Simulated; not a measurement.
## Run report: HfTe₂, geometry relaxation (part 1 of 2)

System: HfTe₂ (slab, 6 atoms in the cell).
Method: DFT PBE+D3(BJ), scalar-relativistic, plane waves, PAW, PAW set soft_1, no spin polarisation.

The input holds or restrains some coordinates. Forces given for the steps count only the free coordinates. Figures and captions count atoms from 1; the log counts them from 0 in places.

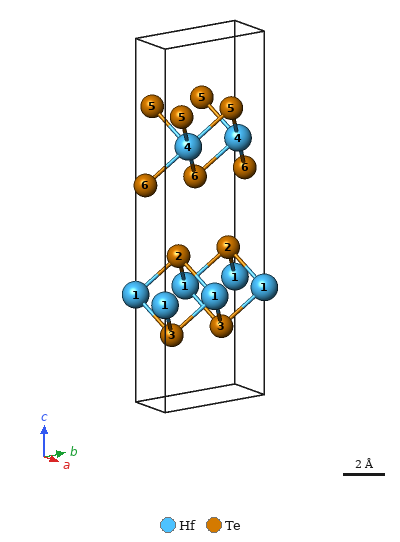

Fig. 1: The starting structure (ball-and-stick view of the 1 × 2 repeat of the cell, with the vacuum cut short, seen slightly off an axis; atoms are numbered from 1 in the order of the input). An atom can appear more than once, as a periodic image. Near neighbours in the periodic cell (some may lie outside the picture): Hf has 6 Te at 2.87 to 2.88 Å; Te has 3 Hf at 2.87 to 2.88 Å.

**Input file**
```yaml
crystal:
  lattice:
    - [3.9048263351, 0.0, 0.0]
    - [-1.9524131676, 3.3816788036, 0.0]
    - [0.0, 0.0, 24.6799810991]
  atoms:
    - { symbol: Hf, position: [0.0, 0.0, 0.2550602426] }
    - { symbol: Te, position: [0.3333333333, 0.6666666667, 0.3273431566] }
    - { symbol: Te, position: [0.6666666667, 0.3333333333, 0.1823340132] }
    - { symbol: Hf, position: [-0.3333333333, 0.6666666667, 0.552876113] }
    - { symbol: Te, position: [0.0, 1.3333333333, 0.6256028428] }
    - { symbol: Te, position: [0.3333333333, 1.0, 0.4805938565] }
basis:
  ecutwfc: 420
kpoints:
  mp_grid: { grid: [9, 9, 1] }
hamiltonian:
  xc: pbe
  pseudopotentials: { kind: paw, paw: { folder: soft_1 } }
  dispersion: d3bj
scf:
  occupations: { method: gaussian, width: 0.1 }
output:
  forces: true
  eigenvalues: true
relax:
  adjacent_minimum: "off"
  f_tol: 0.003
  max_steps: 20
  constraints: [{ site: 2 }, { sites: [0, 1, 3, 4, 5], fix: xy }]
efield:
  axis: 3
  dipole_correction: true
  ramp_width: 0.04
```

Run on 1 thread of Intel Xeon @ 2.50GHz (Skylake/Cascade Lake), 189 GiB of memory available, shared host.

Launched with:
```bash
dft run input.yaml --threads 1 --pin off --max-ram 3072MiB --backend cpu --events-out ev --progress --plain --runs-dir out
```

**Log**
```
Engine: dft, x86_64-unknown-linux-gnu
Pseudopotentials: kind: paw
Pseudopotential: Hf, paw, valence charge 26, recommended cutoff 420 eV (normal), [file]
Pseudopotential: Te, paw, valence charge 16, recommended cutoff 420 eV (normal), [file]
Functional definition: PBE
  parameter kappa = 0.804
  parameter beta = 0.06672455060314922
  exchange = pbe_x(kappa = kappa, mu = beta*pi^2/3)
  correlation = pbe_c(beta = beta)
Crystal: 6 atoms, lattice volume = 325.896 Å³
Basis set: ecut = 420 eV, 6479 PW (Γ), exchange–correlation on 54×54×360 points (8 copies of the dense FFT grid, shifted against one another)
Bands: 70, of which v1, the nominal top of the filled ones, is band 58 counted from 1 (57 counted from 0)
Symmetry: 1 space group operations
k-points: 41 of 81 (time reversal used)
Non-local potential: Hf, projectors of the file, l = 0: 3, l = 1: 2, l = 2: 2, l = 3: 3
Non-local potential: Te, projectors of the file, l = 0: 2, l = 1: 2, l = 2: 2, l = 3: 1
PAW form: soft (Blöchl's): semilocal exchange-correlation on the pseudo side does not see the compensation charge
PAW one-centre angular grid: Hf, 590 points (default); XC on 64 Gauss nodes
PAW one-centre angular grid: Te, 590 points (default); XC on 64 Gauss nodes
Initial density: superposition of atomic densities (neutral atoms: chi_scale 0, normalization atom)
Initial wavefunctions: pseudopotential atomic-orbital guess
Functional: x = pbe(κ = 0.804, μ = 0.2195149727645171), c = pbe(β = 0.06672455060314922)
iter 1 solved again at ethr=1.81e-3 eV; its pass at ethr=3.10e-3 eV (dr2=2.10e0 eV) is discarded
SCF iter   1: F=—  HF=-59372.098622 eV  |F-HF|=—  |Δ(HF+E_count)|=         —  Δρ=2.13e-2  dr2=2.09e0  ethr=1.81e-3  p=0.000 e·Å  D=1.03e-7 V/Å  ΔV_dip=-0.00 eV  dr2_dipole=6.12e-10  V_vac-E_F(+/−)=5.57/5.57 eV  ⟨swp⟩=1.2  Hψ=14764  notcnv=0
efield: sawtooth ramp at fractional position 0.8840 (placed from the atoms, in the widest stretch of the axis that holds none; the zero of the levels goes with the place), width 0.0400; the density the first Hamiltonian is built on has a dipole p = 0.000 e·Å; the dipole correction subtracts the counter field D = 1.03e-7 V/Å, which shifts the + side's vacuum level by -0.00 eV against the − side's; the planar-averaged density in the ramp window peaks in size at 2.3e-6 e/Å³
preconditioner: auto → LDOS  [metal: Δε(μ)=0.014 eV  Ē_g=11.163 eV  σ=0.100 eV  W_gap=0.08  n_scr=84 (ndim 8)  ℏωp=15.9 eV  f_vac=0.434  D(μ)=1.22/eV (n_scr^D=6)  β→1.0]
SCF iter   2: F=—  HF=-59372.100170 eV  |F-HF|=—  |Δ(HF+E_count)|=   1.55e-3  Δρ=1.54e-2  dr2=1.29e0  ethr=1.80e-3  p=0.000 e·Å  D=6.28e-5 V/Å  ΔV_dip=-0.00 eV  dr2_dipole=5.16e-6  V_vac-E_F(+/−)=4.15/4.15 eV  ⟨swp⟩=4.0  Hψ=8031  notcnv=0  defer=123
SCF iter   3: F=—  HF=-59371.656914 eV  |F-HF|=—  |Δ(HF+E_count)|=   4.43e-1  Δρ=4.55e-3  dr2=8.80e-2  ethr=1.11e-3  p=-0.000 e·Å  D=-2.12e-5 V/Å  ΔV_dip=0.00 eV  dr2_dipole=1.47e-7  V_vac-E_F(+/−)=4.85/4.85 eV  ⟨swp⟩=3.1  Hψ=5835  notcnv=0  defer=181
SCF iter   4: F=—  HF=-59371.618709 eV  |F-HF|=—  |Δ(HF+E_count)|=   3.82e-2  Δρ=1.60e-3  dr2=1.18e-2  ethr=7.59e-5  p=-0.000 e·Å  D=-4.98e-6 V/Å  ΔV_dip=0.00 eV  dr2_dipole=6.42e-9  V_vac-E_F(+/−)=4.82/4.82 eV  ⟨swp⟩=2.0  Hψ=5458  notcnv=0  defer=226
SCF iter   5: F=—  HF=-59371.615660 eV  |F-HF|=—  |Δ(HF+E_count)|=   3.05e-3  Δρ=4.35e-4  dr2=6.47e-4  ethr=1.02e-5  p=0.000 e·Å  D=8.35e-7 V/Å  ΔV_dip=-0.00 eV  dr2_dipole=1.94e-8  V_vac-E_F(+/−)=4.75/4.75 eV  ⟨swp⟩=2.0  Hψ=4615  notcnv=0  defer=226
SCF iter   6: F=—  HF=-59371.615883 eV  |F-HF|=—  |Δ(HF+E_count)|=   2.23e-4  Δρ=1.29e-4  dr2=3.38e-5  ethr=5.58e-7  p=-0.000 e·Å  D=-5.16e-6 V/Å  ΔV_dip=0.00 eV  dr2_dipole=6.54e-10  V_vac-E_F(+/−)=4.76/4.76 eV  ⟨swp⟩=2.1  Hψ=3491  notcnv=0  defer=226
SCF iter   7: F=—  HF=-59371.615950 eV  |F-HF|=—  |Δ(HF+E_count)|=   6.77e-5  Δρ=4.05e-5  dr2=2.75e-6  ethr=2.91e-8  p=0.000 e·Å  D=1.13e-6 V/Å  ΔV_dip=-0.00 eV  dr2_dipole=5.62e-10  V_vac-E_F(+/−)=4.76/4.76 eV  ⟨swp⟩=2.1  Hψ=4453  notcnv=0  defer=228
iter 8 did not close the SCF: its close was put off until two iterations running show no level that it waits for move by more than its bar (scf_convergence_deferred on its scf_iter line)
SCF iter   8: F=-59371.615956 eV  HF=-59371.615956 eV  |F-HF|=3.94e-9  |Δ(HF+E_count)|=   5.82e-6  Δρ=6.41e-6  dr2=2.07e-7  ethr=1.94e-10  p=-0.000 e·Å  D=-3.63e-6 V/Å  ΔV_dip=0.00 eV  dr2_dipole=1.27e-10  V_vac-E_F(+/−)=4.76/4.76 eV  ⟨swp⟩=12.6  Hψ=17582  notcnv=0
iter 9 did not close the SCF: its close was put off until two iterations running show no level that it waits for move by more than its bar (scf_convergence_deferred on its scf_iter line)
SCF iter   9: F=-59371.615956 eV  HF=-59371.615956 eV  |F-HF|=1.74e-8  |Δ(HF+E_count)|=   9.38e-8  Δρ=2.05e-6  dr2=1.35e-8  ethr=1.78e-10  p=0.000 e·Å  D=1.37e-7 V/Å  ΔV_dip=-0.00 eV  dr2_dipole=7.75e-11  V_vac-E_F(+/−)=4.76/4.76 eV  ⟨swp⟩=4.1  Hψ=11339  notcnv=0
SCF iter  10: F=-59371.615956 eV  HF=-59371.615956 eV  |F-HF|=9.53e-10  |Δ(HF+E_count)|=   2.20e-8  Δρ=8.30e-7  dr2=3.38e-9  ethr=1.16e-11  p=-0.000 e·Å  D=-1.54e-6 V/Å  ΔV_dip=0.00 eV  dr2_dipole=9.26e-11  V_vac-E_F(+/−)=4.76/4.76 eV  ⟨swp⟩=3.3  Hψ=9455  notcnv=0
SCF 1 converged in 10 iterations: F = -59371.615956 eV  dr2 = 3.38e-9
  greatest PAW one-centre occupation: 0.998 electrons in one spin orbital (limit 2), on the Hf atom at site 0 (counted from 0), in its partial waves of l = 0
relax step   1: F+E_penalty+E_count = -59371.61595620 eV  Δ(F+E_penalty+E_count) = +0.000e0 eV  max|allowed force component| = 1.194e-1 eV/Å  Δτ_max = 0.0000 Å  (10 SCF iters, dr2 threshold 2.25e-7 eV, accepted)
Initial density: handed on by an earlier stage of this run
Initial wavefunctions: those handed on with the density
iter 1 solved again at ethr=8.50e-5 eV; its pass at ethr=3.10e-3 eV (dr2=9.86e-2 eV) is discarded
SCF iter   1: F=—  HF=-59371.626142 eV  |F-HF|=—  |Δ(HF+E_count)|=         —  Δρ=6.17e-3  dr2=9.71e-2  ethr=8.50e-5  p=0.000 e·Å  D=3.30e-6 V/Å  ΔV_dip=-0.00 eV  dr2_dipole=5.28e-4  V_vac-E_F(+/−)=4.74/4.74 eV  ⟨swp⟩=1.3  Hψ=10393  notcnv=0  defer=167
efield: sawtooth ramp at fractional position 0.8840 (handed on by an earlier solve), width 0.0400; the density the first Hamiltonian is built on has a dipole p = 0.000 e·Å; the dipole correction subtracts the counter field D = 3.30e-6 V/Å, which shifts the + side's vacuum level by -0.00 eV against the − side's; the planar-averaged density in the ramp window peaks in size at 7.4e-6 e/Å³
preconditioner: auto → LDOS  [metal: Δε(μ)=0.024 eV  Ē_g=11.387 eV  σ=0.100 eV  W_gap=0.13  n_scr=84 (ndim 8)  ℏωp=15.9 eV  f_vac=0.447  D(μ)=2.71/eV (n_scr^D=8)  β→1.0]
SCF iter   2: F=—  HF=-59371.630929 eV  |F-HF|=—  |Δ(HF+E_count)|=   4.79e-3  Δρ=2.45e-3  dr2=2.39e-2  ethr=8.37e-5  p=0.005 e·Å  D=3.02e-3 V/Å  ΔV_dip=-0.07 eV  dr2_dipole=3.24e-5  V_vac-E_F(+/−)=4.70/4.78 eV  ⟨swp⟩=2.0  Hψ=5249  notcnv=0  defer=167
SCF iter   3: F=—  HF=-59371.627309 eV  |F-HF|=—  |Δ(HF+E_count)|=   3.62e-3  Δρ=1.15e-3  dr2=7.63e-3  ethr=2.06e-5  p=-0.004 e·Å  D=-2.05e-3 V/Å  ΔV_dip=0.05 eV  dr2_dipole=5.04e-4  V_vac-E_F(+/−)=4.78/4.73 eV  ⟨swp⟩=2.0  Hψ=5249  notcnv=0  defer=167
SCF iter   4: F=—  HF=-59371.625845 eV  |F-HF|=—  |Δ(HF+E_count)|=   1.46e-3  Δρ=4.58e-4  dr2=7.06e-4  ethr=6.57e-6  p=-0.001 e·Å  D=-3.01e-4 V/Å  ΔV_dip=0.01 eV  dr2_dipole=2.16e-6  V_vac-E_F(+/−)=4.75/4.75 eV  ⟨swp⟩=2.0  Hψ=3848  notcnv=0  defer=167
SCF iter   5: F=—  HF=-59371.625695 eV  |F-HF|=—  |Δ(HF+E_count)|=   1.51e-4  Δρ=7.93e-5  dr2=5.06e-5  ethr=6.09e-7  p=-0.000 e·Å  D=-1.73e-4 V/Å  ΔV_dip=0.00 eV  dr2_dipole=2.85e-6  V_vac-E_F(+/−)=4.75/4.75 eV  ⟨swp⟩=2.0  Hψ=5106  notcnv=0  defer=215
SCF iter   6: F=—  HF=-59371.625688 eV  |F-HF|=—  |Δ(HF+E_count)|=   6.62e-6  Δρ=2.06e-5  dr2=2.26e-6  ethr=4.36e-8  p=-0.000 e·Å  D=-3.46e-5 V/Å  ΔV_dip=0.00 eV  dr2_dipole=2.46e-8  V_vac-E_F(+/−)=4.75/4.75 eV  ⟨swp⟩=2.0  Hψ=4080  notcnv=0  defer=220
iter 7 did not close the SCF: its close was put off until two iterations running show no level that it waits for move by more than its bar (scf_convergence_deferred on its scf_iter line)
SCF iter   7: F=-59371.625688 eV  HF=-59371.625688 eV  |F-HF|=9.05e-8  |Δ(HF+E_count)|=   2.04e-7  Δρ=7.86e-6  dr2=1.47e-7  ethr=7.68e-10  p=0.000 e·Å  D=1.46e-7 V/Å  ΔV_dip=-0.00 eV  dr2_dipole=6.88e-9  V_vac-E_F(+/−)=4.75/4.75 eV  ⟨swp⟩=14.2  Hψ=14825  notcnv=0
iter 8 did not close the SCF: its close was put off until two iterations running show no level that it waits for move by more than its bar (scf_convergence_deferred on its scf_iter line)
SCF iter   8: F=-59371.625688 eV  HF=-59371.625688 eV  |F-HF|=1.65e-8  |Δ(HF+E_count)|=   1.73e-7  Δρ=2.03e-6  dr2=1.03e-8  ethr=1.27e-10  p=0.000 e·Å  D=3.27e-6 V/Å  ΔV_dip=-0.00 eV  dr2_dipole=2.40e-10  V_vac-E_F(+/−)=4.75/4.75 eV  ⟨swp⟩=3.6  Hψ=10101  notcnv=0
SCF iter   9: F=-59371.625688 eV  HF=-59371.625688 eV  |F-HF|=1.81e-9  |Δ(HF+E_count)|=   1.89e-8  Δρ=4.97e-7  dr2=7.70e-10  ethr=8.84e-12  p=0.000 e·Å  D=6.07e-6 V/Å  ΔV_dip=-0.00 eV  dr2_dipole=4.17e-11  V_vac-E_F(+/−)=4.75/4.75 eV  ⟨swp⟩=2.3  Hψ=8414  notcnv=0
SCF 2 converged in 9 iterations: F = -59371.625688 eV  dr2 = 7.70e-10
relax step   2: F+E_penalty+E_count = -59371.62568834 eV  Δ(F+E_penalty+E_count) = -9.732e-3 eV  max|allowed force component| = 2.410e-1 eV/Å  Δτ_max = 0.1943 Å  (9 SCF iters, dr2 threshold 8.91e-7 eV, accepted)
SCF iter   1: F=—  HF=-59371.637804 eV  |F-HF|=—  |Δ(HF+E_count)|=         —  Δρ=4.04e-3  dr2=4.26e-2  ethr=3.35e-4  p=0.000 e·Å  D=1.78e-6 V/Å  ΔV_dip=-0.00 eV  dr2_dipole=6.14e-3  V_vac-E_F(+/−)=4.77/4.77 eV  ⟨swp⟩=4.3  Hψ=6944  notcnv=0  defer=234
efield: sawtooth ramp at fractional position 0.8840 (handed on by an earlier solve), width 0.0400; the density the first Hamiltonian is built on has a dipole p = 0.000 e·Å; the dipole correction subtracts the counter field D = 1.78e-6 V/Å, which shifts the + side's vacuum level by -0.00 eV against the − side's; the planar-averaged density in the ramp window peaks in size at 3.1e-6 e/Å³
preconditioner: auto → LDOS  [metal: Δε(μ)=0.040 eV  Ē_g=11.418 eV  σ=0.100 eV  W_gap=0.22  n_scr=84 (ndim 8)  ℏωp=15.9 eV  f_vac=0.450  D(μ)=2.60/eV (n_scr^D=8)  β→1.0]
SCF iter   2: F=—  HF=-59371.638872 eV  |F-HF|=—  |Δ(HF+E_count)|=   1.07e-3  Δρ=1.64e-3  dr2=9.77e-3  ethr=3.67e-5  p=0.001 e·Å  D=3.41e-4 V/Å  ΔV_dip=-0.01 eV  dr2_dipole=2.42e-4  V_vac-E_F(+/−)=4.75/4.76 eV  ⟨swp⟩=2.0  Hψ=5955  notcnv=0  defer=239
SCF iter   3: F=—  HF=-59371.637518 eV  |F-HF|=—  |Δ(HF+E_count)|=   1.35e-3  Δρ=7.51e-4  dr2=2.03e-3  ethr=8.42e-6  p=-0.000 e·Å  D=-1.49e-4 V/Å  ΔV_dip=0.00 eV  dr2_dipole=7.93e-5  V_vac-E_F(+/−)=4.78/4.78 eV  ⟨swp⟩=2.0  Hψ=5221  notcnv=0  defer=239
SCF iter   4: F=—  HF=-59371.637044 eV  |F-HF|=—  |Δ(HF+E_count)|=   4.74e-4  Δρ=1.85e-4  dr2=1.23e-4  ethr=1.75e-6  p=0.000 e·Å  D=2.11e-4 V/Å  ΔV_dip=-0.01 eV  dr2_dipole=2.93e-7  V_vac-E_F(+/−)=4.76/4.77 eV  ⟨swp⟩=2.0  Hψ=4165  notcnv=0  defer=239
SCF iter   5: F=—  HF=-59371.637020 eV  |F-HF|=—  |Δ(HF+E_count)|=   2.46e-5  Δρ=3.42e-5  dr2=1.18e-5  ethr=1.06e-7  p=-0.000 e·Å  D=-1.46e-7 V/Å  ΔV_dip=0.00 eV  dr2_dipole=1.19e-6  V_vac-E_F(+/−)=4.77/4.77 eV  ⟨swp⟩=2.0  Hψ=4970  notcnv=0  defer=239
SCF iter   6: F=-59371.637019 eV  HF=-59371.637019 eV  |F-HF|=1.15e-7  |Δ(HF+E_count)|=   1.15e-6  Δρ=8.75e-6  dr2=2.10e-7  ethr=3.13e-9  p=0.000 e·Å  D=5.48e-5 V/Å  ΔV_dip=-0.00 eV  dr2_dipole=1.14e-8  V_vac-E_F(+/−)=4.77/4.77 eV  ⟨swp⟩=14.2  Hψ=15241  notcnv=0
SCF 3 converged in 6 iterations: F = -59371.637019 eV  dr2 = 2.10e-7
relax step   3: F+E_penalty+E_count = -59371.63701876 eV  Δ(F+E_penalty+E_count) = -1.133e-2 eV  max|allowed force component| = 7.200e-2 eV/Å  Δτ_max = 0.1208 Å  (6 SCF iters, dr2 threshold 3.63e-6 eV, accepted)
SCF iter   1: F=—  HF=-59371.638190 eV  |F-HF|=—  |Δ(HF+E_count)|=         —  Δρ=2.01e-3  dr2=1.12e-2  ethr=8.83e-5  p=0.000 e·Å  D=5.43e-5 V/Å  ΔV_dip=-0.00 eV  dr2_dipole=2.17e-3  V_vac-E_F(+/−)=4.78/4.78 eV  ⟨swp⟩=4.0  Hψ=6122  notcnv=0  defer=243
efield: sawtooth ramp at fractional position 0.8840 (handed on by an earlier solve), width 0.0400; the density the first Hamiltonian is built on has a dipole p = 0.000 e·Å; the dipole correction subtracts the counter field D = 5.43e-5 V/Å, which shifts the + side's vacuum level by -0.00 eV against the − side's; the planar-averaged density in the ramp window peaks in size at 1.6e-6 e/Å³
preconditioner: auto → LDOS  [metal: Δε(μ)=0.054 eV  Ē_g=11.428 eV  σ=0.100 eV  W_gap=0.30  n_scr=84 (ndim 8)  ℏωp=15.9 eV  f_vac=0.452  D(μ)=2.46/eV (n_scr^D=8)  β→1.0]
SCF iter   2: F=—  HF=-59371.638620 eV  |F-HF|=—  |Δ(HF+E_count)|=   4.30e-4  Δρ=8.18e-4  dr2=3.10e-3  ethr=9.65e-6  p=0.001 e·Å  D=6.79e-4 V/Å  ΔV_dip=-0.02 eV  dr2_dipole=4.60e-4  V_vac-E_F(+/−)=4.76/4.78 eV  ⟨swp⟩=2.0  Hψ=5944  notcnv=0  defer=243
SCF iter   3: F=—  HF=-59371.638261 eV  |F-HF|=—  |Δ(HF+E_count)|=   3.58e-4  Δρ=3.44e-4  dr2=4.53e-4  ethr=2.67e-6  p=-0.000 e·Å  D=-1.28e-4 V/Å  ΔV_dip=0.00 eV  dr2_dipole=2.86e-6  V_vac-E_F(+/−)=4.79/4.78 eV  ⟨swp⟩=2.0  Hψ=4973  notcnv=0  defer=243
SCF iter   4: F=—  HF=-59371.638176 eV  |F-HF|=—  |Δ(HF+E_count)|=   8.52e-5  Δρ=4.40e-5  dr2=1.11e-5  ethr=3.90e-7  p=0.000 e·Å  D=1.10e-4 V/Å  ΔV_dip=-0.00 eV  dr2_dipole=4.91e-7  V_vac-E_F(+/−)=4.77/4.78 eV  ⟨swp⟩=2.0  Hψ=4514  notcnv=0  defer=243
SCF iter   5: F=—  HF=-59371.638177 eV  |F-HF|=—  |Δ(HF+E_count)|=   1.01e-6  Δρ=2.09e-5  dr2=3.87e-6  ethr=9.54e-9  p=-0.000 e·Å  D=-1.16e-5 V/Å  ΔV_dip=0.00 eV  dr2_dipole=1.73e-7  V_vac-E_F(+/−)=4.78/4.78 eV  ⟨swp⟩=2.9  Hψ=5146  notcnv=0  defer=243
SCF iter   6: F=-59371.638177 eV  HF=-59371.638177 eV  |F-HF|=2.01e-7  |Δ(HF+E_count)|=   9.37e-8  Δρ=6.81e-6  dr2=3.78e-7  ethr=3.99e-10  p=0.000 e·Å  D=1.18e-5 V/Å  ΔV_dip=-0.00 eV  dr2_dipole=3.67e-8  V_vac-E_F(+/−)=4.78/4.78 eV  ⟨swp⟩=12.5  Hψ=14769  notcnv=0
SCF 4 converged in 6 iterations: F = -59371.638177 eV  dr2 = 3.78e-7
  greatest PAW one-centre occupation: 0.998 electrons in one spin orbital (limit 2), on the Hf atom at site 3 (counted from 0), in its partial waves of l = 0
relax step   4: F+E_penalty+E_count = -59371.63817673 eV  Δ(F+E_penalty+E_count) = -1.158e-3 eV  max|allowed force component| = 4.014e-3 eV/Å  Δτ_max = 0.0578 Å  (6 SCF iters, dr2 threshold 4.63e-7 eV, accepted)
iter 1 solved again at ethr=3.26e-10 eV; its pass at ethr=3.10e-3 eV (dr2=3.78e-7 eV) is discarded
```
